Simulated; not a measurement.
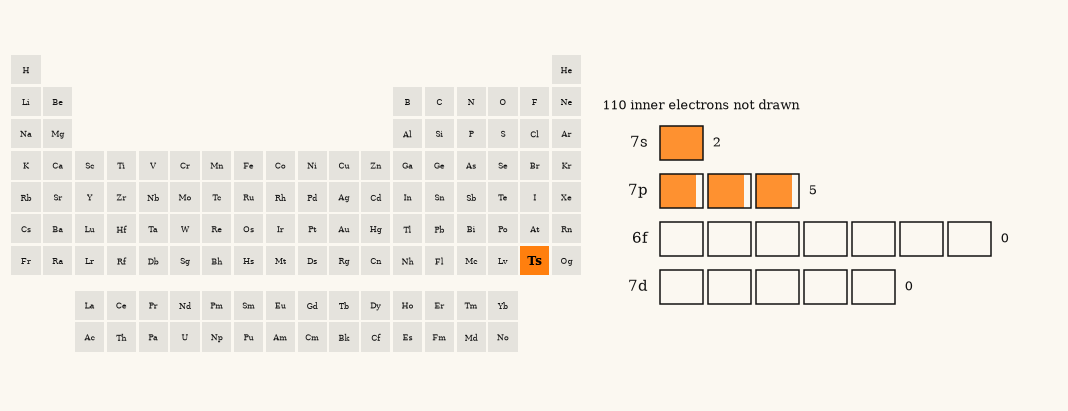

**Figure 1.** Left, the place of tennessine in the periodic table; right, the outer shells as the input fills them: a box for each of the 2l + 1 orbitals, shaded by the share of the shell that is filled, with the electron count at the right.

Run report: Ts, atomic calculation

System: the neutral tennessine atom in the configuration [Rn] 5f14 6d10 7s2 7p5 (open shells shared over both j by 2j + 1). The nucleus has an rms radius of 7.3118 fm.
Method: Dirac Kohn-Sham, exchange-only LDA, spin-unpolarised, spherical densities, finite nucleus (the in-house radial solver).

### Input file
```
Z 117
configuration [Rn] 5f14 6d10 7s2 7p5 6f0 7d0
relativity Dirac
functional lda,
spin unpolarised
j_filling average
nucleus finite rms 7.3118 fm
c 137.035999084
```

Energies in input and log are in hartree, lengths in bohr (the nuclear radius in fm).

### The program's output
```
1s1/2   1   2.0000       -7918.63960343
2s1/2   1   2.0000       -1645.57958679
2p1/2   1   2.0000       -1616.33406490
2p3/2   1   4.0000       -1102.62255418
3s1/2   1   2.0000        -445.95474983
3p1/2   1   2.0000        -428.82765598
3p3/2   1   4.0000        -303.68684060
3d3/2   1   4.0000        -273.54059412
3d5/2   1   6.0000        -253.41187290
4s1/2   1   2.0000        -130.52278171
4p1/2   1   2.0000        -121.52831167
4p3/2   1   4.0000         -85.33339788
4d3/2   1   4.0000         -70.52109828
4d5/2   1   6.0000         -64.97306113
4f5/2   1   6.0000         -45.59372146
4f7/2   1   8.0000         -43.93706430
5s1/2   1   2.0000         -35.65049591
5p1/2   1   2.0000         -31.42217432
5p3/2   1   4.0000         -20.67030910
5d3/2   1   4.0000         -14.29203781
5d5/2   1   6.0000         -12.82122460
5f5/2   1   6.0000          -5.18223455
5f7/2   1   8.0000          -4.84554705
6s1/2   1   2.0000          -7.39237337
6p1/2   1   2.0000          -5.74015691
6p3/2   1   4.0000          -3.22676939
6d3/2   1   4.0000          -1.21117950
6d5/2   1   6.0000          -0.98055207
7s1/2   1   2.0000          -0.83799582
7p1/2   1   1.6667          -0.42485759
7p3/2   1   3.3333          -0.14670602
6f5/2   1   0.0000           0.00027128
6f7/2   1   0.0000           0.00027128
7d3/2   1   0.0000           0.00018454
7d5/2   1   0.0000           0.00018454
Etot -53427.327162949485
Ekin 80068.65779517249
Encl -151469.73147570918
Eh 18704.347934827143
Exc -730.6014172399376
err 2.2083831460102556e-08
it 14
```

### Orbitals

```
orbital  occupation  energy (eV)  ⟨r⟩ (bohr)  outer maximum (bohr)
     1s           2    −215477.2    0.009028               0.00467
     2s           2     −44778.5     0.03692                0.0317
  2p1/2           2     −43982.7     0.02805                0.0198
  2p3/2           4     −30003.9     0.04238                0.0328
     3s           2     −12135.0     0.09863                0.0922
  3p1/2           2     −11669.0     0.09037                0.0830
  3p3/2           4      −8263.7      0.1159                 0.108
  3d3/2           4      −7443.4     0.09851                0.0813
  3d5/2           6      −6895.7      0.1053                0.0872
     4s           2      −3551.7      0.2117                 0.205
  4p1/2           2      −3307.0      0.2062                 0.198
  4p3/2           4      −2322.0      0.2523                 0.243
  4d3/2           4      −1919.0      0.2431                 0.229
  4d5/2           6      −1768.0      0.2550                 0.241
  4f5/2           6      −1240.7      0.2337                 0.195
  4f7/2           8      −1195.6      0.2392                 0.200
     5s           2     −970.099      0.4154                 0.405
  5p1/2           2     −855.041      0.4190                 0.406
  5p3/2           4     −562.468      0.5072                 0.490
  5d3/2           4     −388.906      0.5308                 0.502
  5d5/2           6     −348.883      0.5558                 0.525
     6s           2     −201.157      0.8263                 0.788
  6p1/2           2     −156.198      0.8674                 0.817
  5f5/2           6     −141.016      0.6202                 0.552
  5f7/2           8     −131.854      0.6348                 0.563
  6p3/2           4      −87.805       1.081                  1.00
  6d3/2           4      −32.958       1.309                  1.15
  6d5/2           6      −26.682       1.398                  1.21
     7s           2      −22.803       1.894                  1.69
  7p1/2       1.667      −11.561       2.217                  1.90
  7p3/2       3.333       −3.992       3.204                  2.59
```

### Slater integrals of the outer shells (hartree)

| integral | value |
| --- | --- |
| F0(7p3/2,7p3/2) | 0.2828 |
| F2(7p3/2,7p3/2) | 0.1506 |
| F0(7p3/2,7p1/2) | 0.3258 |
| F2(7p3/2,7p1/2) | 0.1576 |
| G0(7p3/2,7p1/2) | 0.2393 |
| G2(7p3/2,7p1/2) | 0.1340 |
| F0(7p3/2,7s1/2) | 0.3386 |
| G1(7p3/2,7s1/2) | 0.1303 |
| F0(7p3/2,6d5/2) | 0.3535 |
| F2(7p3/2,6d5/2) | 0.1098 |
| G1(7p3/2,6d5/2) | 0.0395 |
| G3(7p3/2,6d5/2) | 0.0333 |
| F0(7p1/2,7p1/2) | 0.4070 |
| F2(7p1/2,7p1/2) | 0.2211 |

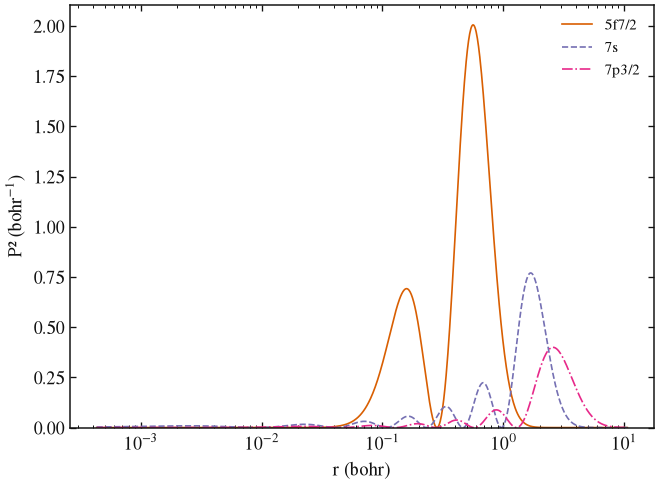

**Figure 2.** The radial probability densities P² (large components) of 7s, 7p3/2 and 5f7/2. 5f7/2: outer maximum at 0.563 bohr, ⟨r⟩ = 0.635 bohr, 1 node, eigenvalue −131.9 eV; 7s: outer maximum at 1.69 bohr, ⟨r⟩ = 1.89 bohr, 6 nodes, eigenvalue −22.8 eV; 7p3/2: outer maximum at 2.59 bohr, ⟨r⟩ = 3.20 bohr, 5 nodes, eigenvalue −3.99 eV.

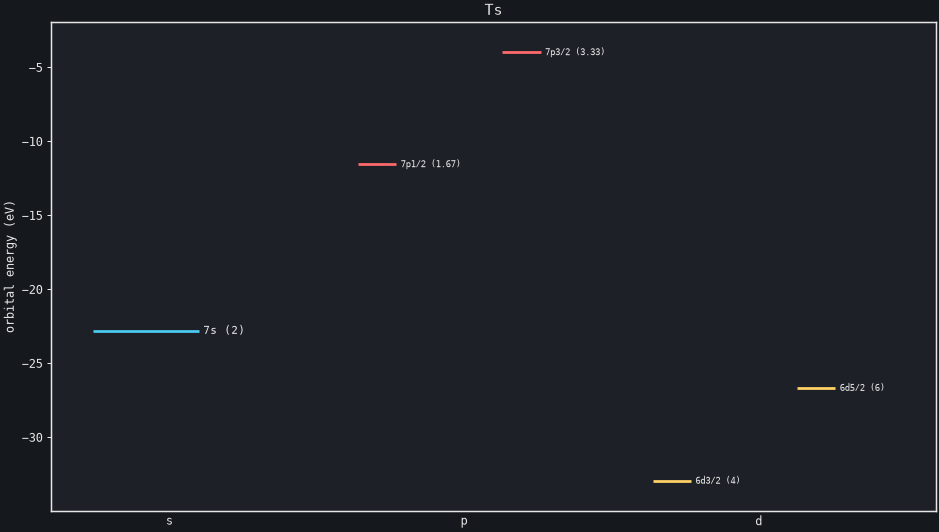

**Figure 3.** The outer levels are drawn (occupations in brackets, the lower j at the left of each column). The highest occupied level is 7p3/2 at −3.99 eV. From the top down the occupied levels run 7p3/2 (−3.99 eV), 7p1/2 (−11.6 eV), 7s (−22.8 eV), 6d5/2 (−26.7 eV), 6d3/2 (−33.0 eV). Spin-orbit splittings: 7p 7.57 eV, 6d 6.28 eV.

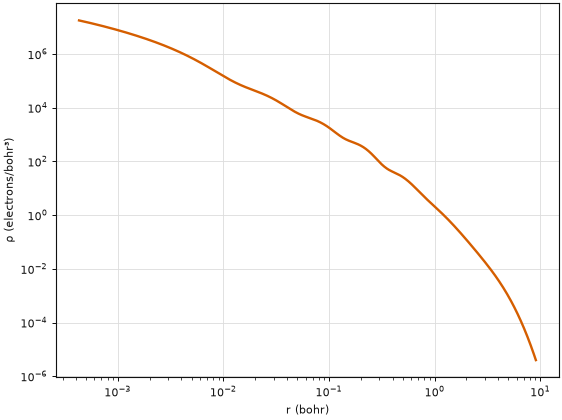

**Figure 4.** The electron density ρ(r) on a logarithmic scale. The density falls from 1.8×10⁷ electrons/bohr³ at the inner end (r = 0.00043 bohr) to 0.001 at r = 4.96 bohr, a common measure of the size of an atom or ion. The highest occupied orbital, 7p3/2 (⟨r⟩ = 3.20 bohr, −3.99 eV), is also the most diffuse and sets the fall-off far out: over the last part drawn ln ρ falls by 1.3 per bohr, against 2√(−2ε) = 1.1 for the pure exponential. The steps in the slope mark the shells; the radial density has its minima at 0.013, 0.050, 0.14 and 0.38 bohr.

### Results in brief

- outcome: converged
- total energy: −53427.3272 hartree
- kinetic energy: 80068.6578 hartree
- electron–nucleus energy: −151469.7315 hartree
- Hartree energy: 18704.3479 hartree
- exchange–correlation energy: −730.601417 hartree
- radius at density 0.001 e/bohr³: 4.96 bohr
- SCF iterations: 14
- hardware: 1 CPU thread, shared host

### Remarks

The nucleus was changed on purpose (rms radius × 1.193), so it needn't be that of the element.

The run behind this took 0.21 s (wall time) on one thread (processor not recorded).
